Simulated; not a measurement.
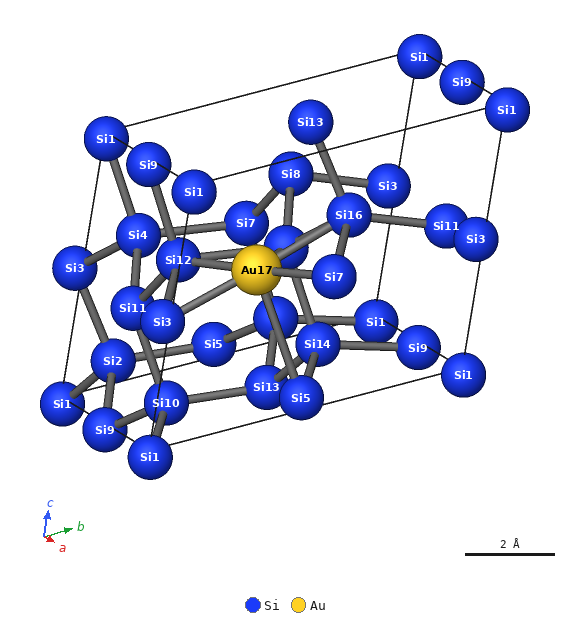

*The structure as given in the input (ball-and-stick view of the cell of the calculation, seen slightly off an axis; atoms are numbered from 1 in the order of the input). An atom can appear more than once, as a periodic image.*

Run report: AuSi16, molecular dynamics (part 1 of 4)

AuSi16 (defect cell, 17 atoms in the cell), computed with DFT PBEsol, scalar-relativistic, plane waves, PAW, PAW set soft_1, spin-polarised.

One setting was made poor on purpose. It belongs to a series of runs on one base structure; here: dynamics from the start. Figures and captions count atoms from 1; the log counts them from 0 in places.

**Input file**
```yaml
accuracy: low
crystal:
  lattice:
    - [0.0, 5.43, 5.43]
    - [5.43, 0.0, 5.43]
    - [5.43, 5.43, 0.0]
  atoms:
    - { symbol: Si, position: [0.01889444, 0.00188893, -0.022967] }
    - { symbol: Si, position: [0.13054599, 0.11152028, 0.1273572] }
    - { symbol: Si, position: [0.01619943, -0.03100375, 0.49862486] }
    - { symbol: Si, position: [0.16105971, 0.11655079, 0.60543026] }
    - { symbol: Si, position: [-0.01493958, 0.48436858, 0.04547423] }
    - { symbol: Si, position: [0.130694, 0.63019405, 0.12680635] }
    - { symbol: Si, position: [0.01610485, 0.51643613, 0.49815801] }
    - { symbol: Si, position: [0.10872242, 0.60845056, 0.67410091] }
    - { symbol: Si, position: [0.50215677, 0.00188556, -0.02294935] }
    - { symbol: Si, position: [0.64589516, 0.145803, 0.06239198] }
    - { symbol: Si, position: [0.52231851, 0.02255894, 0.43280806] }
    - { symbol: Si, position: [0.61695452, 0.11655998, 0.60543756] }
    - { symbol: Si, position: [0.50229393, 0.51886956, -0.02348085] }
    - { symbol: Si, position: [0.61226845, 0.63019019, 0.12682074] }
    - { symbol: Si, position: [0.4692945, 0.51644387, 0.49816992] }
    - { symbol: Si, position: [0.61675386, 0.66137013, 0.60510933] }
    - { symbol: Au, position: [0.81830303, 0.31814321, 0.54523968] }
magnetization:
  spin_polarized: true
basis:
  ecutwfc: 420.0
kpoints:
  mp_grid: { grid: [2, 2, 2] }
hamiltonian:
  xc: pbesol
  pseudopotentials: { kind: paw, paw: { folder: soft_1 } }
scf:
  occupations: { method: fermi_dirac, width: 0.02 }
  lower_state_search: "off"
  max_iter: 71
md:
  timestep: 2
  n_steps: 200
  ensemble: nvt_langevin
  temperature: 1500.0
  initial_velocities: maxwell_boltzmann
  seed: 144301
  friction: 0.5
```

Run as:
```bash
dft run input.yaml --threads 2 --pin off --max-ram 5120MiB --backend cpu --events-out ev --progress --plain --runs-dir out
```

**The program's output**
```
Warning: md: disabling space-group detection — thermal motion breaks the input geometry's symmetry, so no spatial operation reduces the k-mesh or symmetrises the density; time reversal is kept, so that k and −k are solved as one point where they differ and the mesh holds both, and exact exchange and, on two spinor components, a DFT+U term hold to it where the run has them: on two components no moment then forms, and a state that bears one, which a typed moment (crystal.atoms[].spin; refused beside efield: under a hybrid functional) reaches, can lie lower, under hf by electronvolts; crystal.symmetry.detect: false (a key that needs symmetry detection or time reversal refuses this as the deck is read) with time_reversal: false beside it drops time reversal too
Warning: [file] the record states the generating functional pbe (its physics header spells it `PBE`), which answers neither for hamiltonian.xc's functional nor for the pbesol family's — results may be inconsistent (PPs are generated against a specific XC)
Warning: [file] the record states the generating functional pbe (its physics header spells it `PBE`), which answers neither for hamiltonian.xc's functional nor for the pbesol family's — results may be inconsistent (PPs are generated against a specific XC)
Engine: dft, aarch64-unknown-linux-gnu
Pseudopotentials: kind: paw
Pseudopotential: Si, paw, valence charge 4, recommended cutoff 420 eV (normal), [file]
Pseudopotential: Au, paw, valence charge 19, recommended cutoff 420 eV (normal), [file]
Functional definition: PBEsol
  exchange = pbesol_x
  correlation = pbesol_c
Crystal: 17 atoms, lattice volume = 320.206 Å³
Basis set: ecut = 420 eV, 6231 PW (Γ), exchange–correlation on 108×108×108 points (8 copies of the dense FFT grid, shifted against one another)
Bands: 59, of which v1, the nominal top of the filled ones, is band 42 counted from 1 (41 counted from 0)
Symmetry: 1 space group operations
k-points: 8
Non-local potential: Si, projectors of the file, l = 0: 2, l = 1: 2, l = 2: 1
Non-local potential: Au, projectors of the file, l = 0: 3, l = 1: 2, l = 2: 2, l = 3: 1
PAW form: soft (Blöchl's): semilocal exchange-correlation on the pseudo side does not see the compensation charge
PAW frozen core: Si, regenerated for the run's functional, and the local potential with it (the file was generated under x = pbe(κ = 0.804, μ = 0.2195149727645171), c = pbe(β = 0.06672455060314922))
PAW frozen core: Au, regenerated for the run's functional, and the local potential with it (the file was generated under x = pbe(κ = 0.804, μ = 0.2195149727645171), c = pbe(β = 0.06672455060314922))
PAW one-centre angular grid: Si, 110 points (default); XC on 64 Gauss nodes
PAW one-centre angular grid: Au, 590 points (default); XC on 64 Gauss nodes
Initial density: superposition of atomic densities (chi_scale 0.1, normalization cell, long waves kept (reshape's long-wave potential 0.12 eV rms))
Initial wavefunctions: pseudopotential atomic-orbital guess
Functional: x = pbesol(κ = 0.804, μ = 0.12345679012345678), c = pbesol(β = 0.046)
SCF iter   1: F=—  HF=-22966.810472 eV  |F-HF|=—  |Δ(HF+E_count)|=         —  Δρ=8.13e-2 (↑8.13e-2 ↓8.13e-2)  dr2=2.27e2  dr2_m=0.00e0  M=0.000 μB ∫|m|=0.000 μB  β_m=0.30  ethr=3.10e-3  ⟨swp⟩=9.8  Hψ=2704  notcnv=0  defer=10
preconditioner: auto → Kerker (q_TF=auto, 2.179 Å⁻¹)  [metal: Δε(μ)=0.036 eV  Ē_g=7.747 eV  σ=0.020 eV  W_gap=0.42  n_scr=58 (ndim 8)  ℏωp=18.0 eV  f_vac=0.000  D(μ)=20.25/eV (n_scr^D=180)]
spin=Collinear: Kerker preconditioning applied to the charge; magnetization (m = ρ↑ − ρ↓) channel mixes plain (no charge-response kernel on spin).
SCF iter   2: F=—  HF=-22950.788302 eV  |F-HF|=—  |Δ(HF+E_count)|=    1.60e1  Δρ=2.03e-2 (↑2.03e-2 ↓2.03e-2)  dr2=6.25e0  dr2_m=0.00e0  M=0.000 μB ∫|m|=0.000 μB  β_m=0.30  ethr=3.10e-3  ⟨swp⟩=4.8  Hψ=1374  notcnv=0  defer=65
preconditioner: auto → Resta (q_TF=auto, 2.179 Å⁻¹)  ε∞=5.9  [insulator: Δε(μ)=0.125 eV  Ē_g=8.147 eV  σ=0.020 eV  W_gap=0.91  n_scr=58 (ndim 8)  ℏωp=18.0 eV  f_vac=0.000  D(μ)=1.36/eV (n_scr^D=0)  ε∞_Penn≈5.9]
spin=Collinear: Resta preconditioning applied to the charge; magnetization (m = ρ↑ − ρ↓) channel mixes plain (no charge-response kernel on spin).
SCF iter   3: F=—  HF=-22949.958162 eV  |F-HF|=—  |Δ(HF+E_count)|=   8.30e-1  Δρ=1.45e-2 (↑1.45e-2 ↓1.45e-2)  dr2=3.17e0  dr2_m=0.00e0  M=0.000 μB ∫|m|=0.000 μB  β_m=0.63  ethr=3.10e-3  ⟨swp⟩=1.0  Hψ=544  notcnv=0  defer=65
SCF iter   4: F=—  HF=-22941.679518 eV  |F-HF|=—  |Δ(HF+E_count)|=    8.28e0  Δρ=1.66e-2 (↑1.41e-2 ↓1.66e-2)  dr2=3.28e-1  dr2_m=6.37e-1  M=8.489 μB ∫|m|=8.489 μB  ethr=3.10e-3  ⟨swp⟩=3.0  Hψ=852  notcnv=0  defer=65
Mixer restart at iter 4: flushing history
SCF iter   5: F=—  HF=-22948.199632 eV  |F-HF|=—  |Δ(HF+E_count)|=         —  Δρ=1.40e-2 (↑1.36e-2 ↓1.40e-2)  dr2=6.86e-2  dr2_m=5.51e-1  M=0.747 μB ∫|m|=0.811 μB  β_m=0.63  ethr=3.95e-4  ⟨swp⟩=6.0  Hψ=2330  notcnv=0  defer=125
SCF iter   6: F=—  HF=-22949.033200 eV  |F-HF|=—  |Δ(HF+E_count)|=   8.34e-1  Δρ=5.85e-3 (↑5.43e-3 ↓5.85e-3)  dr2=1.46e-2  dr2_m=9.14e-2  M=0.384 μB ∫|m|=0.459 μB  β_m=0.82  ethr=8.26e-5  ⟨swp⟩=3.3  Hψ=1692  notcnv=0  defer=138
SCF iter   7: F=—  HF=-22949.213596 eV  |F-HF|=—  |Δ(HF+E_count)|=   1.80e-1  Δρ=4.88e-4 (↑4.06e-4 ↓4.88e-4)  dr2=1.39e-3  dr2_m=3.66e-4  M=0.147 μB ∫|m|=0.190 μB  β_m=0.86  ethr=1.76e-5  ⟨swp⟩=3.2  Hψ=1676  notcnv=0  defer=138
Mixer restart at iter 7: flushing history
SCF iter   8: F=—  HF=-22949.215865 eV  |F-HF|=—  |Δ(HF+E_count)|=         —  Δρ=9.48e-5 (↑9.48e-5 ↓9.48e-5)  dr2=1.79e-4  dr2_m=0.00e0  M=0.000 μB ∫|m|=0.000 μB  β_m=0.86  ethr=1.68e-6  ⟨swp⟩=5.5  Hψ=1369  notcnv=0  defer=70
SCF iter   9: F=—  HF=-22949.215944 eV  |F-HF|=—  |Δ(HF+E_count)|=   7.92e-5  Δρ=4.15e-5 (↑4.15e-5 ↓4.15e-5)  dr2=3.25e-5  dr2_m=0.00e0  M=0.000 μB ∫|m|=0.000 μB  β_m=0.93  ethr=2.16e-7  ⟨swp⟩=2.5  Hψ=811  notcnv=0  defer=71
SCF iter  10: F=—  HF=-22949.215932 eV  |F-HF|=—  |Δ(HF+E_count)|=   1.28e-5  Δρ=1.46e-5 (↑1.46e-5 ↓1.46e-5)  dr2=3.94e-6  dr2_m=0.00e0  M=0.000 μB ∫|m|=0.000 μB  β_m=0.84  ethr=3.91e-8  ⟨swp⟩=2.0  Hψ=636  notcnv=0  defer=71
SCF iter  11: F=—  HF=-22949.215931 eV  |F-HF|=—  |Δ(HF+E_count)|=   2.64e-7  Δρ=4.91e-6 (↑4.91e-6 ↓4.91e-6)  dr2=4.87e-7  dr2_m=0.00e0  M=0.000 μB ∫|m|=0.000 μB  β_m=0.75  ethr=4.75e-9  ⟨swp⟩=2.1  Hψ=714  notcnv=0  defer=71
SCF iter  12: F=-22949.215931 eV  HF=-22949.215931 eV  |F-HF|=7.57e-9  |Δ(HF+E_count)|=   5.05e-8  Δρ=1.21e-6 (↑1.21e-6 ↓1.21e-6)  dr2=2.03e-8  dr2_m=0.00e0  M=0.000 μB ∫|m|=0.000 μB  ethr=1.20e-10  ⟨swp⟩=4.5  Hψ=1466  notcnv=0
SCF 1 converged in 12 iterations: F = -22949.215931 eV  dr2 = 2.03e-8
  greatest PAW one-centre occupation: 1.000 electrons in one spin orbital (limit 2), on the Au atom at site 16 (counted from 0), in its partial waves of l = 0
md step     0: t =     0.00 fs  T =  1411.8 K  F+E_penalty+E_count = -22949.21593125 eV  E_kin = 3.102240 eV  (12 SCF iters)
Initial density: handed on by an earlier stage of this run
Initial wavefunctions: those handed on with the density
iter 1 solved again at ethr=1.64e-5 eV; its pass at ethr=3.10e-3 eV (dr2=1.36e-2 eV) is discarded
SCF iter   1: F=—  HF=-22949.171781 eV  |F-HF|=—  |Δ(HF+E_count)|=         —  Δρ=9.38e-4 (↑9.38e-4 ↓9.38e-4)  dr2=1.79e-2  dr2_m=0.00e0  M=0.000 μB ∫|m|=0.000 μB  β_m=0.30  ethr=1.64e-5  ⟨swp⟩=6.9  Hψ=2470  notcnv=0  defer=8
eigensolver tolerance schedule calibrated: the retry pair's looser diagonalisation under-reported the residual by θ = 0.24 (0.10/decade); ethr = c·dr2/N_el runs at the constant in force after the calibration composes with the one it found (an armed cap, an earlier calibration), c = 9.1e-2
preconditioner: auto → Resta (q_TF=auto, 2.179 Å⁻¹)  ε∞=5.9  [insulator: Δε(μ)=0.067 eV  Ē_g=8.116 eV  σ=0.020 eV  W_gap=0.68  n_scr=58 (ndim 8)  ℏωp=18.0 eV  f_vac=0.000  D(μ)=3.55/eV (n_scr^D=14)  ε∞_Penn≈5.9]
spin=Collinear: Resta preconditioning applied to the charge; magnetization (m = ρ↑ − ρ↓) channel mixes plain (no charge-response kernel on spin).
SCF iter   2: F=—  HF=-22949.168988 eV  |F-HF|=—  |Δ(HF+E_count)|=   2.79e-3  Δρ=6.59e-4 (↑6.59e-4 ↓6.59e-4)  dr2=7.95e-3  dr2_m=0.00e0  M=0.000 μB ∫|m|=0.000 μB  β_m=0.61  ethr=1.64e-5  ⟨swp⟩=1.8  Hψ=479  notcnv=0
SCF iter   3: F=—  HF=-22949.166988 eV  |F-HF|=—  |Δ(HF+E_count)|=   2.00e-3  Δρ=8.05e-5 (↑8.05e-5 ↓8.05e-5)  dr2=1.24e-4  dr2_m=0.00e0  M=0.000 μB ∫|m|=0.000 μB  β_m=0.77  ethr=8.75e-6  ⟨swp⟩=3.8  Hψ=866  notcnv=0
SCF iter   4: F=—  HF=-22949.166988 eV  |F-HF|=—  |Δ(HF+E_count)|=   7.38e-9  Δρ=2.92e-5 (↑2.92e-5 ↓2.92e-5)  dr2=1.62e-5  dr2_m=0.00e0  M=0.000 μB ∫|m|=0.000 μB  β_m=0.79  ethr=1.36e-7  ⟨swp⟩=2.1  Hψ=751  notcnv=0
SCF iter   5: F=—  HF=-22949.166948 eV  |F-HF|=—  |Δ(HF+E_count)|=   4.00e-5  Δρ=9.82e-6 (↑9.82e-6 ↓9.82e-6)  dr2=1.71e-6  dr2_m=0.00e0  M=0.000 μB ∫|m|=0.000 μB  β_m=0.75  ethr=1.78e-8  ⟨swp⟩=2.0  Hψ=755  notcnv=0
SCF iter   6: F=—  HF=-22949.166948 eV  |F-HF|=—  |Δ(HF+E_count)|=   1.41e-7  Δρ=3.43e-6 (↑3.43e-6 ↓3.43e-6)  dr2=2.05e-7  dr2_m=0.00e0  M=0.000 μB ∫|m|=0.000 μB  β_m=0.80  ethr=1.89e-9  ⟨swp⟩=2.0  Hψ=787  notcnv=0
SCF iter   7: F=-22949.166948 eV  HF=-22949.166948 eV  |F-HF|=4.08e-9  |Δ(HF+E_count)|=   3.24e-8  Δρ=9.45e-7 (↑9.45e-7 ↓9.45e-7)  dr2=1.74e-8  dr2_m=0.00e0  M=0.000 μB ∫|m|=0.000 μB  ethr=1.10e-10  ⟨swp⟩=4.1  Hψ=1372  notcnv=0
[...]
md step     1: t =     2.00 fs  T =  1287.8 K  F+E_penalty+E_count = -22949.16694758 eV  E_kin = 2.829877 eV  (7 SCF iters)
[... from here on the SCF iterations and repeated set-up lines of each step are left out, up to the last step ...]
md step     2: t =     4.00 fs  T =  1431.9 K  F+E_penalty+E_count = -22949.08773860 eV  E_kin = 3.146505 eV  (7 SCF iters)
md step     3: t =     6.00 fs  T =  1394.4 K  F+E_penalty+E_count = -22949.03465724 eV  E_kin = 3.064016 eV  (7 SCF iters)
md step     4: t =     8.00 fs  T =  1242.9 K  F+E_penalty+E_count = -22948.98757339 eV  E_kin = 2.731134 eV  (6 SCF iters)
md step     5: t =    10.00 fs  T =  1453.7 K  F+E_penalty+E_count = -22948.96785917 eV  E_kin = 3.194486 eV  (7 SCF iters)
md step     6: t =    12.00 fs  T =  1433.9 K  F+E_penalty+E_count = -22948.89551117 eV  E_kin = 3.150869 eV  (7 SCF iters)
md step     7: t =    14.00 fs  T =  1535.4 K  F+E_penalty+E_count = -22948.75089124 eV  E_kin = 3.373972 eV  (7 SCF iters)
md step     8: t =    16.00 fs  T =  1712.7 K  F+E_penalty+E_count = -22948.58067009 eV  E_kin = 3.763592 eV  (7 SCF iters)
md step     9: t =    18.00 fs  T =  1890.3 K  F+E_penalty+E_count = -22948.55866349 eV  E_kin = 4.153737 eV  (7 SCF iters)
md step    10: t =    20.00 fs  T =  2223.5 K  F+E_penalty+E_count = -22948.59937946 eV  E_kin = 4.885991 eV  (7 SCF iters)
md step    11: t =    22.00 fs  T =  1288.0 K  F+E_penalty+E_count = -22948.50293709 eV  E_kin = 2.830291 eV  (7 SCF iters)
md step    12: t =    24.00 fs  T =  1293.4 K  F+E_penalty+E_count = -22948.41281580 eV  E_kin = 2.842202 eV  (6 SCF iters)
md step    13: t =    26.00 fs  T =  1115.3 K  F+E_penalty+E_count = -22948.35948859 eV  E_kin = 2.450722 eV  (6 SCF iters)
md step    14: t =    28.00 fs  T =  1726.3 K  F+E_penalty+E_count = -22948.32901411 eV  E_kin = 3.793341 eV  (6 SCF iters)
md step    15: t =    30.00 fs  T =  1624.7 K  F+E_penalty+E_count = -22948.26265233 eV  E_kin = 3.570064 eV  (6 SCF iters)
md step    16: t =    32.00 fs  T =   991.7 K  F+E_penalty+E_count = -22948.24452124 eV  E_kin = 2.179206 eV  (6 SCF iters)
md step    17: t =    34.00 fs  T =  1924.2 K  F+E_penalty+E_count = -22948.24788632 eV  E_kin = 4.228201 eV  (7 SCF iters)
md step    18: t =    36.00 fs  T =  1671.6 K  F+E_penalty+E_count = -22948.22214422 eV  E_kin = 3.673262 eV  (7 SCF iters)
md step    19: t =    38.00 fs  T =  1210.8 K  F+E_penalty+E_count = -22948.21024134 eV  E_kin = 2.660620 eV  (7 SCF iters)
md step    20: t =    40.00 fs  T =   983.9 K  F+E_penalty+E_count = -22948.15898268 eV  E_kin = 2.161985 eV  (6 SCF iters)
md step    21: t =    42.00 fs  T =  1513.0 K  F+E_penalty+E_count = -22948.11007736 eV  E_kin = 3.324697 eV  (6 SCF iters)
md step    22: t =    44.00 fs  T =  1230.6 K  F+E_penalty+E_count = -22948.13442749 eV  E_kin = 2.704082 eV  (6 SCF iters)
md step    23: t =    46.00 fs  T =  1490.2 K  F+E_penalty+E_count = -22948.15373726 eV  E_kin = 3.274551 eV  (6 SCF iters)
md step    24: t =    48.00 fs  T =  1330.4 K  F+E_penalty+E_count = -22948.09003140 eV  E_kin = 2.923505 eV  (6 SCF iters)
md step    25: t =    50.00 fs  T =  1392.3 K  F+E_penalty+E_count = -22948.00546522 eV  E_kin = 3.059430 eV  (6 SCF iters)
md step    26: t =    52.00 fs  T =  1391.4 K  F+E_penalty+E_count = -22947.97976625 eV  E_kin = 3.057598 eV  (6 SCF iters)
md step    27: t =    54.00 fs  T =  1628.9 K  F+E_penalty+E_count = -22947.92821788 eV  E_kin = 3.579466 eV  (6 SCF iters)
md step    28: t =    56.00 fs  T =  1723.8 K  F+E_penalty+E_count = -22947.88831216 eV  E_kin = 3.787820 eV  (6 SCF iters)
md step    29: t =    58.00 fs  T =  1587.0 K  F+E_penalty+E_count = -22947.96704692 eV  E_kin = 3.487336 eV  (7 SCF iters)
md step    30: t =    60.00 fs  T =  1409.2 K  F+E_penalty+E_count = -22948.03807067 eV  E_kin = 3.096553 eV  (8 SCF iters)
md step    31: t =    62.00 fs  T =  1539.6 K  F+E_penalty+E_count = -22948.11025086 eV  E_kin = 3.383242 eV  (7 SCF iters)
md step    32: t =    64.00 fs  T =  1611.8 K  F+E_penalty+E_count = -22948.14915912 eV  E_kin = 3.541735 eV  (7 SCF iters)
```

A run of the PBEsol dynamics calculation behind this (17 atoms in its input) took 12 min of wall time on 2 threads of Arm Neoverse V2, with a peak memory of 0.7 GiB. The host was shared, so the time is rough. The program was a development build.
